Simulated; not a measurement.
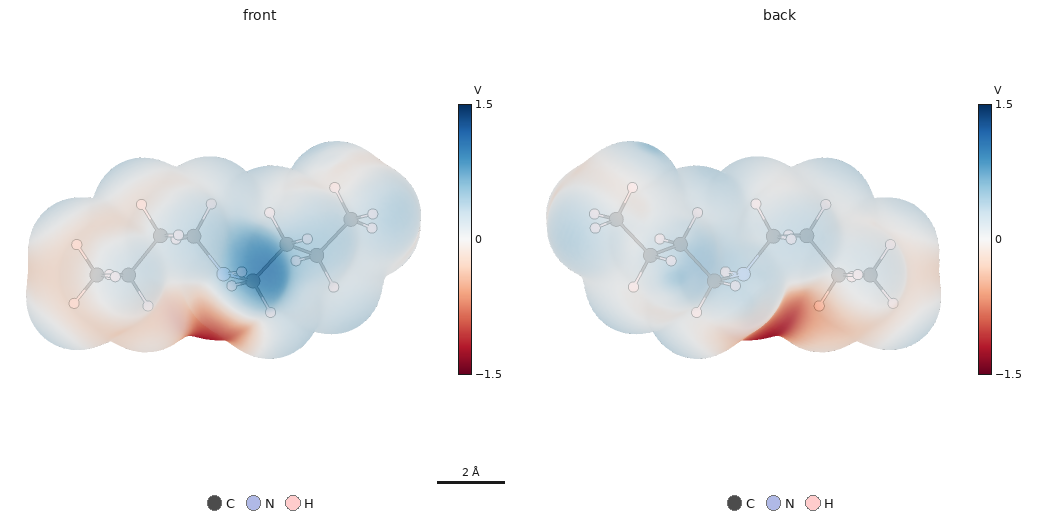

Figure. C8H19N (SMILES CCCCNCCCC). The molecular electrostatic potential painted on the density surface at 0.001 e/bohr³, seen from the front and from behind; red is negative and blue positive.

Geometry: PBE0-D4/def2-TZVP.

All numbers below come from RKS PBE0-D4/def2-TZVPP.

Input

```
crystal:
  periodic: [false, false, false]
  atoms:
    - {symbol: C, position_ang: [-4.372817, -1.498100, 0.402112]}
    - {symbol: C, position_ang: [-3.042650, -1.750498, -0.286014]}
    - {symbol: C, position_ang: [-2.045092, -0.621210, -0.090212]}
    - {symbol: C, position_ang: [-0.718300, -0.881796, -0.796117]}
    - {symbol: N, position_ang: [0.286768, 0.155752, -0.701956]}
    - {symbol: C, position_ang: [0.776299, 0.428616, 0.634096]}
    - {symbol: C, position_ang: [1.954092, 1.387443, 0.604374]}
    - {symbol: C, position_ang: [3.182744, 0.830653, -0.095544]}
    - {symbol: C, position_ang: [4.322483, 1.831089, -0.169870]}
    - {symbol: H, position_ang: [-4.845793, -0.588068, 0.022267]}
    - {symbol: H, position_ang: [-5.070351, -2.324427, 0.246628]}
    - {symbol: H, position_ang: [-4.240552, -1.373238, 1.480536]}
    - {symbol: H, position_ang: [-3.207013, -1.905212, -1.359032]}
    - {symbol: H, position_ang: [-2.606710, -2.684098, 0.088653]}
    - {symbol: H, position_ang: [-2.474104, 0.316054, -0.468657]}
    - {symbol: H, position_ang: [-1.876166, -0.470858, 0.981894]}
    - {symbol: H, position_ang: [-0.912440, -1.066218, -1.859042]}
    - {symbol: H, position_ang: [-0.277788, -1.807022, -0.404508]}
    - {symbol: H, position_ang: [-0.056266, 1.011972, -1.122115]}
    - {symbol: H, position_ang: [1.097025, -0.527123, 1.067571]}
    - {symbol: H, position_ang: [0.003677, 0.830637, 1.310017]}
    - {symbol: H, position_ang: [1.643469, 2.319011, 0.111894]}
    - {symbol: H, position_ang: [2.208182, 1.664692, 1.633984]}
    - {symbol: H, position_ang: [3.515473, -0.069290, 0.435391]}
    - {symbol: H, position_ang: [2.898898, 0.503346, -1.099200]}
    - {symbol: H, position_ang: [4.026064, 2.724245, -0.727780]}
    - {symbol: H, position_ang: [4.632790, 2.156675, 0.827570]}
    - {symbol: H, position_ang: [5.198058, 1.406983, -0.666950]}
basis:
  gaussian: {orbitals: def2-TZVPP}
hamiltonian: {xc: pbe0, dispersion: d4}
output: {orbitals: {seedname: orbitals}}
```

Run with:

```sh
dft run in.yaml --threads 4 --pin off --events-out ev --progress --plain --max-ram 66560MiB --backend cuda --devices 0, --max-vram 37GiB
```

Describe the electrostatic potential map.

The most negative region (about −1.2 V, or −28 kcal/mol for a unit charge) lies over N5, the most positive (about +1.0 V, or +23 kcal/mol for a unit charge) over H19. N5 is a likely acceptor of a hydrogen bond.

The PBE0-D4/def2-TZVPP single point behind this (28 atoms in its input) needed 4.5 s on one NVIDIA H100 GPU, with 4 threads of AMD EPYC 7R13. The host and GPU were shared, and the program was a development build.
